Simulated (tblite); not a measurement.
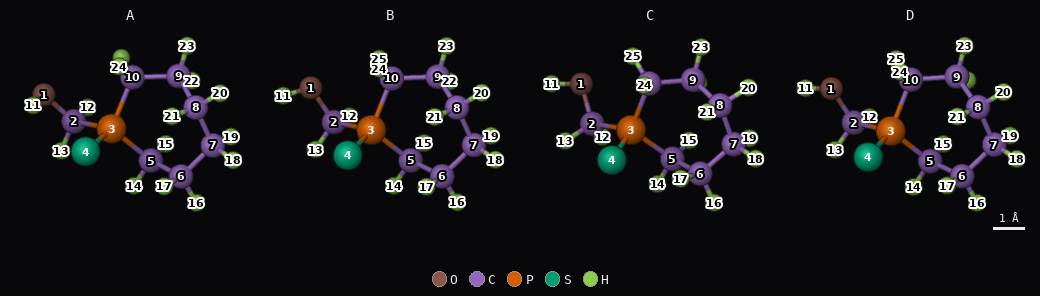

4 geometries from one relaxation of C7H15OPS, in shuffled order. A ball-and-stick model, seen at a tilt.

Theory: GFN2-xTB geometry optimisation, gas phase in tblite. 

Question: Order the frames from highest to lowest energy.

Answer: C, D, B, A. They are steps 0, 93, 124, 198, at +2.182 eV, +0.185 eV, +0.140 eV relative to the last. After 198 geometry steps the energy has fallen by 2.182 eV. The largest move after the best rigid fit is that of H11, 1.68 Å. Largest moves by element: H 1.68 Å, O 0.90 Å, C 0.52 Å, S 0.48 Å, P 0.05 Å. Near-neighbour distances that change, for instance: P3–S4 1.738 → 1.944 Å, C2–P3 1.776 → 1.868 Å, P3–C10 1.803 → 1.851 Å, C8–C9 1.494 → 1.535 Å. Among the angles between lasting bonds that change: C2–P3–C10 114.9° → 103.1°, S4–P3–C5 105.9° → 115.8°, O1–C2–P3 115.3° → 108.4°. Among other motions, torsion angles change about O1–C2 by about 85°, C2–P3 by about 60°, C9–C10 by about 25°. The run took 2.3 s on 1 thread of Arm Neoverse V1, on a shared host.
